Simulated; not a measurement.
## Molecular dynamics of CH6BNO (part 1 of 4)

System: CH6BNO.
Method: RHF/def2-SVP.

It belongs to a series of runs on one base structure; here: dynamics from the start. Figures and captions count atoms from 1; the log counts them from 0 in places.

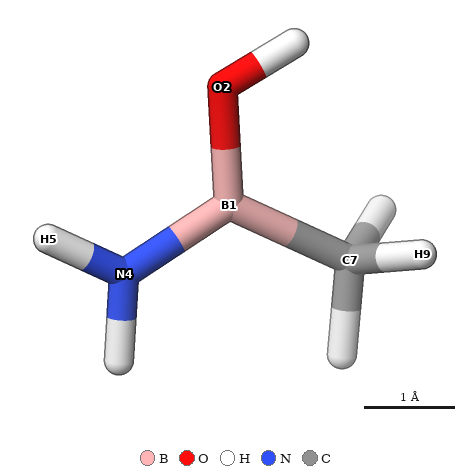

The structure as given in the input (stick view, seen at a tilt; atoms are numbered from 1 in the order of the input).

Input file:
```yaml
crystal:
  periodic: [false, false, false]
  atoms:
    - { symbol: B, position_ang: [0.024775, -0.103252, -0.048335] }
    - { symbol: O, position_ang: [0.053223, -0.388034, 1.290777] }
    - { symbol: H, position_ang: [-0.79469, -0.446388, 1.69667] }
    - { symbol: "N", position_ang: [1.262523, -0.00665, -0.706399] }
    - { symbol: H, position_ang: [2.128191, -0.135799, -0.225014] }
    - { symbol: H, position_ang: [1.356228, 0.196244, -1.677465] }
    - { symbol: C, position_ang: [-1.357616, 0.110853, -0.813111] }
    - { symbol: H, position_ang: [-2.004398, -0.764968, -0.697878] }
    - { symbol: H, position_ang: [-1.901228, 0.962337, -0.390585] }
    - { symbol: H, position_ang: [-1.236708, 0.294258, -1.88226] }
basis:
  gaussian: { orbitals: def2-SVP }
hamiltonian:
  xc: hf
md:
  timestep: 0.5
  n_steps: 250
  ensemble: nvt_langevin
  temperature: 300.0
  initial_velocities: maxwell_boltzmann
  seed: 789600
  friction: 0.01
```

Launched with:
```bash
dft run input.yaml --threads 2 --pin off --max-ram 3072MiB --backend cpu --events-out ev --progress --plain --runs-dir out
```

The program's output:
```
Engine: dft, aarch64-unknown-linux-gnu
Functional definition: HF
  exchange = exact_x
  correlation = 0
959 factors; integrals over basis functions are off by at most 3.9e-4 eV
mean field evaluation 1: about -5311.2347 eV, gradient 4.2e1 eV
mean field evaluation 2: about -5311.2359 eV, gradient 4.2e1 eV
mean field evaluation 4: about -5315.0962 eV, gradient 3.2e0 eV
mean field evaluation 8: about -5315.1304 eV, gradient 1.2e-4 eV
mean field -5315.13038481 eV, -195.3274389168 hartree, gradient 1.0e-5 eV, S^2 0.000000; 0 other end points of the search recorded, 0 dependent functions left out
the calculation of the forces begins
reference -5315.13038481 eV, -195.3274389168 hartree; 16, 16 occupied and 70, 70 virtual orbitals, 959 factors
md step     0: t =     0.00 fs  T =   270.0 K  F+E_penalty+E_count = -5315.13038481 eV  E_kin = 0.349002 eV  (27 SCF iters)
these checks for a lower state are left out or cut short: starts, cluster_reference, orbital_swaps, neighbouring_geometries, increment
959 factors; integrals over basis functions are off by at most 4.0e-4 eV
mean field evaluation 16: about -5315.1218 eV, gradient 2.6e-5 eV
mean field -5315.12180621 eV, -195.3271236593 hartree, gradient 2.6e-5 eV, S^2 0.000000; 0 other end points of the search recorded, 0 dependent functions left out
the calculation of the forces begins
reference -5315.12180621 eV, -195.3271236593 hartree; 16, 16 occupied and 70, 70 virtual orbitals, 959 factors
md step     1: t =     0.50 fs  T =   245.0 K  F+E_penalty+E_count = -5315.12180621 eV  E_kin = 0.316669 eV  (23 SCF iters)
[... from here on the SCF iterations and repeated set-up lines of each step are left out, up to the last step ...]
md step     2: t =     1.00 fs  T =   239.5 K  F+E_penalty+E_count = -5315.09821510 eV  E_kin = 0.309539 eV  (23 SCF iters)
md step     3: t =     1.50 fs  T =   219.0 K  F+E_penalty+E_count = -5315.06620477 eV  E_kin = 0.283106 eV  (23 SCF iters)
md step     4: t =     2.00 fs  T =   176.5 K  F+E_penalty+E_count = -5315.03449342 eV  E_kin = 0.228130 eV  (23 SCF iters)
md step     5: t =     2.50 fs  T =   159.1 K  F+E_penalty+E_count = -5315.00824718 eV  E_kin = 0.205591 eV  (23 SCF iters)
md step     6: t =     3.00 fs  T =   159.5 K  F+E_penalty+E_count = -5314.98848575 eV  E_kin = 0.206230 eV  (23 SCF iters)
md step     7: t =     3.50 fs  T =   153.7 K  F+E_penalty+E_count = -5314.97188201 eV  E_kin = 0.198637 eV  (23 SCF iters)
md step     8: t =     4.00 fs  T =   142.0 K  F+E_penalty+E_count = -5314.95633425 eV  E_kin = 0.183558 eV  (23 SCF iters)
md step     9: t =     4.50 fs  T =   134.5 K  F+E_penalty+E_count = -5314.94117707 eV  E_kin = 0.173842 eV  (23 SCF iters)
md step    10: t =     5.00 fs  T =   125.8 K  F+E_penalty+E_count = -5314.92551017 eV  E_kin = 0.162583 eV  (23 SCF iters)
md step    11: t =     5.50 fs  T =   117.7 K  F+E_penalty+E_count = -5314.91125209 eV  E_kin = 0.152090 eV  (23 SCF iters)
md step    12: t =     6.00 fs  T =   110.2 K  F+E_penalty+E_count = -5314.90063729 eV  E_kin = 0.142506 eV  (23 SCF iters)
md step    13: t =     6.50 fs  T =   117.4 K  F+E_penalty+E_count = -5314.89846234 eV  E_kin = 0.151697 eV  (23 SCF iters)
md step    14: t =     7.00 fs  T =   127.0 K  F+E_penalty+E_count = -5314.90632910 eV  E_kin = 0.164127 eV  (23 SCF iters)
md step    15: t =     7.50 fs  T =   137.5 K  F+E_penalty+E_count = -5314.92169035 eV  E_kin = 0.177683 eV  (23 SCF iters)
md step    16: t =     8.00 fs  T =   152.9 K  F+E_penalty+E_count = -5314.93889621 eV  E_kin = 0.197640 eV  (23 SCF iters)
md step    17: t =     8.50 fs  T =   162.8 K  F+E_penalty+E_count = -5314.95291216 eV  E_kin = 0.210424 eV  (23 SCF iters)
md step    18: t =     9.00 fs  T =   168.9 K  F+E_penalty+E_count = -5314.96397673 eV  E_kin = 0.218346 eV  (23 SCF iters)
md step    19: t =     9.50 fs  T =   174.1 K  F+E_penalty+E_count = -5314.97088720 eV  E_kin = 0.225041 eV  (23 SCF iters)
md step    20: t =    10.00 fs  T =   185.8 K  F+E_penalty+E_count = -5314.97299914 eV  E_kin = 0.240211 eV  (22 SCF iters)
md step    21: t =    10.50 fs  T =   173.0 K  F+E_penalty+E_count = -5314.97113628 eV  E_kin = 0.223589 eV  (23 SCF iters)
md step    22: t =    11.00 fs  T =   169.3 K  F+E_penalty+E_count = -5314.96522506 eV  E_kin = 0.218826 eV  (23 SCF iters)
md step    23: t =    11.50 fs  T =   149.5 K  F+E_penalty+E_count = -5314.95565480 eV  E_kin = 0.193285 eV  (28 SCF iters)
md step    24: t =    12.00 fs  T =   152.1 K  F+E_penalty+E_count = -5314.94372353 eV  E_kin = 0.196540 eV  (23 SCF iters)
md step    25: t =    12.50 fs  T =   142.6 K  F+E_penalty+E_count = -5314.93151870 eV  E_kin = 0.184279 eV  (23 SCF iters)
md step    26: t =    13.00 fs  T =   139.6 K  F+E_penalty+E_count = -5314.91923557 eV  E_kin = 0.180400 eV  (23 SCF iters)
md step    27: t =    13.50 fs  T =   140.6 K  F+E_penalty+E_count = -5314.90567867 eV  E_kin = 0.181680 eV  (23 SCF iters)
md step    28: t =    14.00 fs  T =   142.0 K  F+E_penalty+E_count = -5314.89377685 eV  E_kin = 0.183501 eV  (23 SCF iters)
md step    29: t =    14.50 fs  T =   142.9 K  F+E_penalty+E_count = -5314.88714133 eV  E_kin = 0.184676 eV  (23 SCF iters)
md step    30: t =    15.00 fs  T =   154.2 K  F+E_penalty+E_count = -5314.88682953 eV  E_kin = 0.199367 eV  (23 SCF iters)
md step    31: t =    15.50 fs  T =   163.7 K  F+E_penalty+E_count = -5314.89009720 eV  E_kin = 0.211638 eV  (23 SCF iters)
md step    32: t =    16.00 fs  T =   177.8 K  F+E_penalty+E_count = -5314.89196614 eV  E_kin = 0.229879 eV  (23 SCF iters)
md step    33: t =    16.50 fs  T =   179.1 K  F+E_penalty+E_count = -5314.88639262 eV  E_kin = 0.231452 eV  (23 SCF iters)
md step    34: t =    17.00 fs  T =   173.4 K  F+E_penalty+E_count = -5314.87419188 eV  E_kin = 0.224112 eV  (23 SCF iters)
md step    35: t =    17.50 fs  T =   156.7 K  F+E_penalty+E_count = -5314.86347242 eV  E_kin = 0.202544 eV  (23 SCF iters)
md step    36: t =    18.00 fs  T =   159.7 K  F+E_penalty+E_count = -5314.86233354 eV  E_kin = 0.206457 eV  (23 SCF iters)
md step    37: t =    18.50 fs  T =   170.3 K  F+E_penalty+E_count = -5314.86796954 eV  E_kin = 0.220087 eV  (23 SCF iters)
md step    38: t =    19.00 fs  T =   168.0 K  F+E_penalty+E_count = -5314.87557327 eV  E_kin = 0.217152 eV  (23 SCF iters)
md step    39: t =    19.50 fs  T =   161.0 K  F+E_penalty+E_count = -5314.88363573 eV  E_kin = 0.208056 eV  (23 SCF iters)
md step    40: t =    20.00 fs  T =   160.1 K  F+E_penalty+E_count = -5314.89312867 eV  E_kin = 0.206945 eV  (23 SCF iters)
md step    41: t =    20.50 fs  T =   164.7 K  F+E_penalty+E_count = -5314.90204820 eV  E_kin = 0.212933 eV  (23 SCF iters)
md step    42: t =    21.00 fs  T =   162.9 K  F+E_penalty+E_count = -5314.90808406 eV  E_kin = 0.210569 eV  (23 SCF iters)
md step    43: t =    21.50 fs  T =   171.1 K  F+E_penalty+E_count = -5314.90876715 eV  E_kin = 0.221167 eV  (22 SCF iters)
md step    44: t =    22.00 fs  T =   165.7 K  F+E_penalty+E_count = -5314.90650906 eV  E_kin = 0.214190 eV  (23 SCF iters)
md step    45: t =    22.50 fs  T =   169.1 K  F+E_penalty+E_count = -5314.90642449 eV  E_kin = 0.218558 eV  (23 SCF iters)
md step    46: t =    23.00 fs  T =   169.4 K  F+E_penalty+E_count = -5314.90954455 eV  E_kin = 0.218939 eV  (23 SCF iters)
md step    47: t =    23.50 fs  T =   176.4 K  F+E_penalty+E_count = -5314.91316949 eV  E_kin = 0.228035 eV  (23 SCF iters)
md step    48: t =    24.00 fs  T =   182.6 K  F+E_penalty+E_count = -5314.91508735 eV  E_kin = 0.235968 eV  (28 SCF iters)
md step    49: t =    24.50 fs  T =   164.8 K  F+E_penalty+E_count = -5314.91657013 eV  E_kin = 0.213059 eV  (23 SCF iters)
md step    50: t =    25.00 fs  T =   184.2 K  F+E_penalty+E_count = -5314.91899614 eV  E_kin = 0.238062 eV  (23 SCF iters)
md step    51: t =    25.50 fs  T =   186.2 K  F+E_penalty+E_count = -5314.91928239 eV  E_kin = 0.240633 eV  (23 SCF iters)
md step    52: t =    26.00 fs  T =   196.1 K  F+E_penalty+E_count = -5314.91974270 eV  E_kin = 0.253501 eV  (22 SCF iters)
md step    53: t =    26.50 fs  T =   187.4 K  F+E_penalty+E_count = -5314.91611228 eV  E_kin = 0.242211 eV  (22 SCF iters)
md step    54: t =    27.00 fs  T =   180.2 K  F+E_penalty+E_count = -5314.90610989 eV  E_kin = 0.232970 eV  (23 SCF iters)
md step    55: t =    27.50 fs  T =   174.5 K  F+E_penalty+E_count = -5314.89210390 eV  E_kin = 0.225525 eV  (23 SCF iters)
md step    56: t =    28.00 fs  T =   171.9 K  F+E_penalty+E_count = -5314.87897974 eV  E_kin = 0.222227 eV  (23 SCF iters)
md step    57: t =    28.50 fs  T =   163.2 K  F+E_penalty+E_count = -5314.87397924 eV  E_kin = 0.210989 eV  (23 SCF iters)
md step    58: t =    29.00 fs  T =   172.1 K  F+E_penalty+E_count = -5314.87965158 eV  E_kin = 0.222486 eV  (23 SCF iters)
md step    59: t =    29.50 fs  T =   175.0 K  F+E_penalty+E_count = -5314.89083110 eV  E_kin = 0.226221 eV  (23 SCF iters)
md step    60: t =    30.00 fs  T =   178.7 K  F+E_penalty+E_count = -5314.90096777 eV  E_kin = 0.230945 eV  (23 SCF iters)
md step    61: t =    30.50 fs  T =   181.6 K  F+E_penalty+E_count = -5314.91023014 eV  E_kin = 0.234752 eV  (23 SCF iters)
md step    62: t =    31.00 fs  T =   189.8 K  F+E_penalty+E_count = -5314.91753949 eV  E_kin = 0.245305 eV  (23 SCF iters)
md step    63: t =    31.50 fs  T =   196.1 K  F+E_penalty+E_count = -5314.92586677 eV  E_kin = 0.253492 eV  (23 SCF iters)
md step    64: t =    32.00 fs  T =   220.8 K  F+E_penalty+E_count = -5314.93893461 eV  E_kin = 0.285386 eV  (23 SCF iters)
md step    65: t =    32.50 fs  T =   221.0 K  F+E_penalty+E_count = -5314.95168282 eV  E_kin = 0.285657 eV  (22 SCF iters)
md step    66: t =    33.00 fs  T =   227.8 K  F+E_penalty+E_count = -5314.96038280 eV  E_kin = 0.294449 eV  (22 SCF iters)
md step    67: t =    33.50 fs  T =   229.9 K  F+E_penalty+E_count = -5314.96316512 eV  E_kin = 0.297147 eV  (22 SCF iters)
md step    68: t =    34.00 fs  T =   234.1 K  F+E_penalty+E_count = -5314.96057136 eV  E_kin = 0.302599 eV  (23 SCF iters)
md step    69: t =    34.50 fs  T =   237.7 K  F+E_penalty+E_count = -5314.95186922 eV  E_kin = 0.307312 eV  (23 SCF iters)
md step    70: t =    35.00 fs  T =   221.5 K  F+E_penalty+E_count = -5314.93646068 eV  E_kin = 0.286374 eV  (23 SCF iters)
md step    71: t =    35.50 fs  T =   233.1 K  F+E_penalty+E_count = -5314.91858680 eV  E_kin = 0.301315 eV  (23 SCF iters)
md step    72: t =    36.00 fs  T =   235.2 K  F+E_penalty+E_count = -5314.90231049 eV  E_kin = 0.303999 eV  (23 SCF iters)
md step    73: t =    36.50 fs  T =   245.7 K  F+E_penalty+E_count = -5314.89316714 eV  E_kin = 0.317555 eV  (28 SCF iters)
md step    74: t =    37.00 fs  T =   270.2 K  F+E_penalty+E_count = -5314.89424958 eV  E_kin = 0.349229 eV  (23 SCF iters)
md step    75: t =    37.50 fs  T =   276.6 K  F+E_penalty+E_count = -5314.90242193 eV  E_kin = 0.357573 eV  (23 SCF iters)
md step    76: t =    38.00 fs  T =   304.9 K  F+E_penalty+E_count = -5314.91086499 eV  E_kin = 0.394125 eV  (23 SCF iters)
md step    77: t =    38.50 fs  T =   318.1 K  F+E_penalty+E_count = -5314.91096164 eV  E_kin = 0.411123 eV  (23 SCF iters)
md step    78: t =    39.00 fs  T =   300.3 K  F+E_penalty+E_count = -5314.89766640 eV  E_kin = 0.388174 eV  (23 SCF iters)
md step    79: t =    39.50 fs  T =   265.4 K  F+E_penalty+E_count = -5314.87748399 eV  E_kin = 0.343031 eV  (23 SCF iters)
md step    80: t =    40.00 fs  T =   244.4 K  F+E_penalty+E_count = -5314.86028483 eV  E_kin = 0.315963 eV  (23 SCF iters)
md step    81: t =    40.50 fs  T =   239.7 K  F+E_penalty+E_count = -5314.85651249 eV  E_kin = 0.309891 eV  (24 SCF iters)
md step    82: t =    41.00 fs  T =   251.4 K  F+E_penalty+E_count = -5314.86936333 eV  E_kin = 0.324965 eV  (22 SCF iters)
md step    83: t =    41.50 fs  T =   275.8 K  F+E_penalty+E_count = -5314.89266718 eV  E_kin = 0.356501 eV  (22 SCF iters)
md step    84: t =    42.00 fs  T =   285.6 K  F+E_penalty+E_count = -5314.90818605 eV  E_kin = 0.369129 eV  (22 SCF iters)
md step    85: t =    42.50 fs  T =   265.2 K  F+E_penalty+E_count = -5314.90647082 eV  E_kin = 0.342860 eV  (22 SCF iters)
md step    86: t =    43.00 fs  T =   243.1 K  F+E_penalty+E_count = -5314.89234511 eV  E_kin = 0.314217 eV  (23 SCF iters)
md step    87: t =    43.50 fs  T =   243.8 K  F+E_penalty+E_count = -5314.87622182 eV  E_kin = 0.315129 eV  (23 SCF iters)
md step    88: t =    44.00 fs  T =   237.0 K  F+E_penalty+E_count = -5314.86452875 eV  E_kin = 0.306355 eV  (24 SCF iters)
md step    89: t =    44.50 fs  T =   241.4 K  F+E_penalty+E_count = -5314.85982700 eV  E_kin = 0.312055 eV  (23 SCF iters)
md step    90: t =    45.00 fs  T =   247.9 K  F+E_penalty+E_count = -5314.86406140 eV  E_kin = 0.320460 eV  (23 SCF iters)
md step    91: t =    45.50 fs  T =   240.8 K  F+E_penalty+E_count = -5314.87357088 eV  E_kin = 0.311205 eV  (23 SCF iters)
md step    92: t =    46.00 fs  T =   258.9 K  F+E_penalty+E_count = -5314.88261738 eV  E_kin = 0.334611 eV  (23 SCF iters)
md step    93: t =    46.50 fs  T =   271.9 K  F+E_penalty+E_count = -5314.88485204 eV  E_kin = 0.351489 eV  (23 SCF iters)
md step    94: t =    47.00 fs  T =   255.0 K  F+E_penalty+E_count = -5314.87522109 eV  E_kin = 0.329622 eV  (23 SCF iters)
md step    95: t =    47.50 fs  T =   231.7 K  F+E_penalty+E_count = -5314.85296432 eV  E_kin = 0.299514 eV  (23 SCF iters)
md step    96: t =    48.00 fs  T =   202.9 K  F+E_penalty+E_count = -5314.82549113 eV  E_kin = 0.262244 eV  (23 SCF iters)
md step    97: t =    48.50 fs  T =   192.9 K  F+E_penalty+E_count = -5314.80781524 eV  E_kin = 0.249363 eV  (23 SCF iters)
md step    98: t =    49.00 fs  T =   188.2 K  F+E_penalty+E_count = -5314.81002932 eV  E_kin = 0.243244 eV  (26 SCF iters)
md step    99: t =    49.50 fs  T =   221.0 K  F+E_penalty+E_count = -5314.82752289 eV  E_kin = 0.285663 eV  (23 SCF iters)
md step   100: t =    50.00 fs  T =   221.2 K  F+E_penalty+E_count = -5314.84195403 eV  E_kin = 0.285867 eV  (22 SCF iters)
md step   101: t =    50.50 fs  T =   214.0 K  F+E_penalty+E_count = -5314.83550251 eV  E_kin = 0.276592 eV  (22 SCF iters)
md step   102: t =    51.00 fs  T =   202.3 K  F+E_penalty+E_count = -5314.80765679 eV  E_kin = 0.261492 eV  (23 SCF iters)
md step   103: t =    51.50 fs  T =   170.8 K  F+E_penalty+E_count = -5314.77360660 eV  E_kin = 0.220714 eV  (23 SCF iters)
md step   104: t =    52.00 fs  T =   155.5 K  F+E_penalty+E_count = -5314.75509032 eV  E_kin = 0.201039 eV  (23 SCF iters)
md step   105: t =    52.50 fs  T =   170.9 K  F+E_penalty+E_count = -5314.76598448 eV  E_kin = 0.220853 eV  (23 SCF iters)
md step   106: t =    53.00 fs  T =   198.0 K  F+E_penalty+E_count = -5314.80304183 eV  E_kin = 0.255975 eV  (23 SCF iters)
md step   107: t =    53.50 fs  T =   242.7 K  F+E_penalty+E_count = -5314.85638345 eV  E_kin = 0.313690 eV  (23 SCF iters)
md step   108: t =    54.00 fs  T =   282.5 K  F+E_penalty+E_count = -5314.90631783 eV  E_kin = 0.365181 eV  (22 SCF iters)
md step   109: t =    54.50 fs  T =   303.1 K  F+E_penalty+E_count = -5314.93350046 eV  E_kin = 0.391774 eV  (22 SCF iters)
md step   110: t =    55.00 fs  T =   308.5 K  F+E_penalty+E_count = -5314.92788052 eV  E_kin = 0.398800 eV  (22 SCF iters)
md step   111: t =    55.50 fs  T =   298.5 K  F+E_penalty+E_count = -5314.89560572 eV  E_kin = 0.385867 eV  (22 SCF iters)
md step   112: t =    56.00 fs  T =   273.4 K  F+E_penalty+E_count = -5314.85898517 eV  E_kin = 0.353365 eV  (24 SCF iters)
md step   113: t =    56.50 fs  T =   265.4 K  F+E_penalty+E_count = -5314.84563152 eV  E_kin = 0.343020 eV  (23 SCF iters)
md step   114: t =    57.00 fs  T =   278.7 K  F+E_penalty+E_count = -5314.87550506 eV  E_kin = 0.360233 eV  (22 SCF iters)
md step   115: t =    57.50 fs  T =   330.9 K  F+E_penalty+E_count = -5314.93763132 eV  E_kin = 0.427684 eV  (22 SCF iters)
md step   116: t =    58.00 fs  T =   372.2 K  F+E_penalty+E_count = -5314.99491452 eV  E_kin = 0.481154 eV  (23 SCF iters)
md step   117: t =    58.50 fs  T =   396.4 K  F+E_penalty+E_count = -5315.01057278 eV  E_kin = 0.512384 eV  (22 SCF iters)
md step   118: t =    59.00 fs  T =   369.5 K  F+E_penalty+E_count = -5314.97437830 eV  E_kin = 0.477553 eV  (22 SCF iters)
md step   119: t =    59.50 fs  T =   321.4 K  F+E_penalty+E_count = -5314.90473007 eV  E_kin = 0.415466 eV  (23 SCF iters)
md step   120: t =    60.00 fs  T =   265.0 K  F+E_penalty+E_count = -5314.82905715 eV  E_kin = 0.342549 eV  (23 SCF iters)
md step   121: t =    60.50 fs  T =   220.0 K  F+E_penalty+E_count = -5314.77495065 eV  E_kin = 0.284327 eV  (28 SCF iters)
md step   122: t =    61.00 fs  T =   223.1 K  F+E_penalty+E_count = -5314.76252562 eV  E_kin = 0.288358 eV  (23 SCF iters)
md step   123: t =    61.50 fs  T =   242.3 K  F+E_penalty+E_count = -5314.78654275 eV  E_kin = 0.313197 eV  (23 SCF iters)
md step   124: t =    62.00 fs  T =   262.6 K  F+E_penalty+E_count = -5314.82380956 eV  E_kin = 0.339501 eV  (23 SCF iters)
md step   125: t =    62.50 fs  T =   280.8 K  F+E_penalty+E_count = -5314.84817519 eV  E_kin = 0.362902 eV  (22 SCF iters)
md step   126: t =    63.00 fs  T =   280.8 K  F+E_penalty+E_count = -5314.84721026 eV  E_kin = 0.362985 eV  (22 SCF iters)
md step   127: t =    63.50 fs  T =   260.2 K  F+E_penalty+E_count = -5314.81544608 eV  E_kin = 0.336293 eV  (22 SCF iters)
md step   128: t =    64.00 fs  T =   200.8 K  F+E_penalty+E_count = -5314.76878463 eV  E_kin = 0.259558 eV  (23 SCF iters)
md step   129: t =    64.50 fs  T =   176.9 K  F+E_penalty+E_count = -5314.74436826 eV  E_kin = 0.228635 eV  (23 SCF iters)
md step   130: t =    65.00 fs  T =   182.3 K  F+E_penalty+E_count = -5314.75885907 eV  E_kin = 0.235621 eV  (23 SCF iters)
md step   131: t =    65.50 fs  T =   214.8 K  F+E_penalty+E_count = -5314.80792710 eV  E_kin = 0.277602 eV  (23 SCF iters)
md step   132: t =    66.00 fs  T =   267.4 K  F+E_penalty+E_count = -5314.86916483 eV  E_kin = 0.345633 eV  (23 SCF iters)
md step   133: t =    66.50 fs  T =   326.6 K  F+E_penalty+E_count = -5314.91421348 eV  E_kin = 0.422169 eV  (23 SCF iters)
md step   134: t =    67.00 fs  T =   331.7 K  F+E_penalty+E_count = -5314.92576310 eV  E_kin = 0.428785 eV  (23 SCF iters)
md step   135: t =    67.50 fs  T =   323.6 K  F+E_penalty+E_count = -5314.90813959 eV  E_kin = 0.418305 eV  (23 SCF iters)
```

Time and hardware: the run behind this (10 atoms in its input) needed 2.4 min of wall time on 2 threads of Arm Neoverse V2, with a peak memory of 0.14 GiB. The host was shared with other jobs. The program was a development build.
